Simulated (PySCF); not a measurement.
C3H12NPSi3 (SMILES C=C[SiH2]P([SiH3])[SiH2]N=C)

The calculation's input:

```
{"job": {"kind": "nmr", "xc": "PBE0", "basis": "pcSseg-1"}, "charge": 0, "multiplicity": 1}
C     -3.922846     0.787493    -0.644589
C     -2.731216     1.042798    -1.159819
Si    -1.183426     1.438504    -0.168319
P      0.420990     0.089170    -0.928468
Si    -0.261934    -1.898541    -0.193411
Si     2.010423     0.630400     0.539730
N      3.019267    -0.754854     0.597994
C      4.141516    -1.043803     0.132504
H     -4.781534     0.547987    -1.253933
H     -4.094932     0.812578     0.419069
H     -2.613425     1.001647    -2.236618
H     -0.728008     2.808791    -0.431777
H     -1.447008     1.296912     1.270366
H     -0.461789    -1.941478     1.257200
H     -1.538493    -2.163900    -0.860190
H      0.743150    -2.878276    -0.597890
H      1.551656     0.724204     1.924687
H      2.553930     1.914543     0.083647
H      4.530884    -2.048912     0.276241
H      4.787647    -0.354585    -0.416119
```

Launched as:

```sh
OMP_NUM_THREADS=1 python probes_run.py task.json out
```

Geometry: GFN2-xTB.

All numbers below come from PBE0/pcSseg-1, SCF density, gas phase, non-relativistic in PySCF.

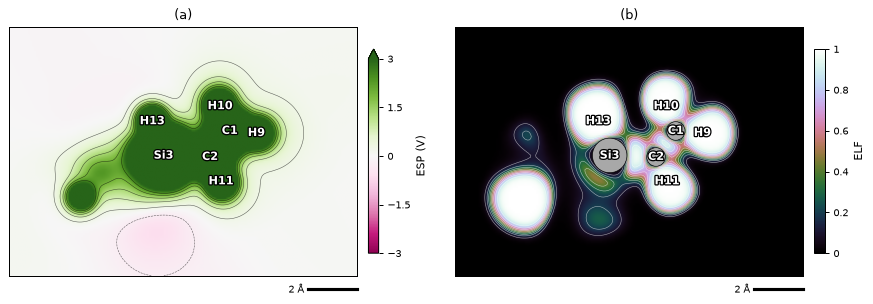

Figure 1. (a) electrostatic potential; (b) electron localisation function on the plane of atoms H9, C1 and H10. Grey discs cover the atomic cores in the ELF map.

What does the map show?

Atoms in the plane: C, Si and H. C–C (1.32 Å): the ELF peaks at about 0.95 between the atoms; a multiple bond. C–Si (1.88 Å): the ELF peaks at about 0.95 between the atoms, as expected for a covalent bond. C–H (1.08 Å): the ELF climbs to about 1 towards the hydrogen, as it does in any bond to H; a covalent bond by its length. Si–H (1.47 Å): the ELF climbs to about 1 towards the hydrogen. In this plane, outside the dense part of the molecule, the potential is most negative (−0.6 V) near P4, which lies off the plane.

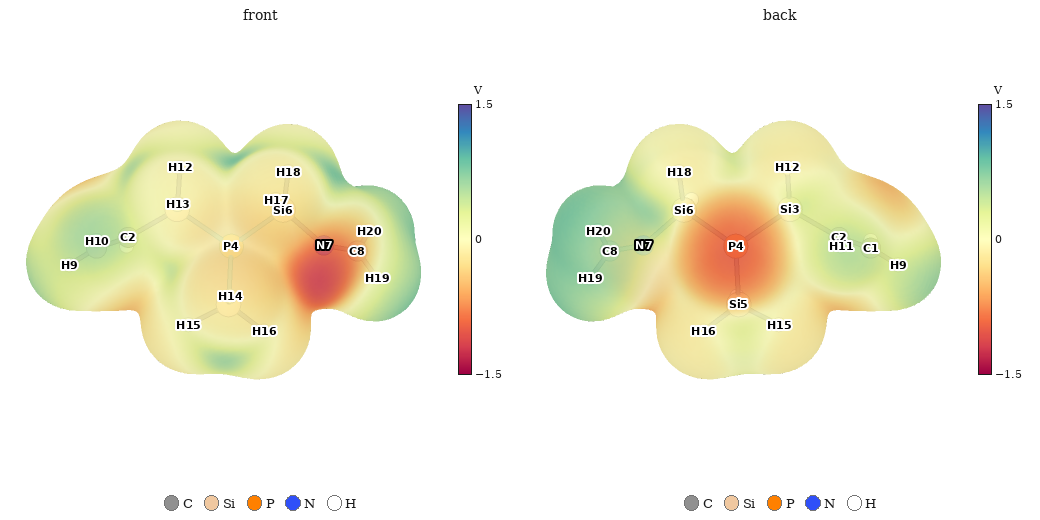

Figure 2. The electrostatic potential painted on the density surface at 0.001 e/bohr³, seen from the front and from behind; the colour scale runs from red (negative) to blue (positive).

Describe the electrostatic potential map.

The most negative region (about −1.1 V, or −25 kcal/mol for a unit charge) lies over N7, the most positive (about +0.8 V, or +18 kcal/mol for a unit charge) over Si3, Si6, C8 and H20. N7 is a likely acceptor of a hydrogen bond.

How polar is the molecule by this calculation?

Its dipole moment is 0.68 D.

The PBE0/pcSseg-1 NMR shielding run behind this (20 atoms in its input) took 52 s (wall time) on one thread of Arm Neoverse V2, with a peak memory of 1.1 GiB. The host was shared with other jobs.
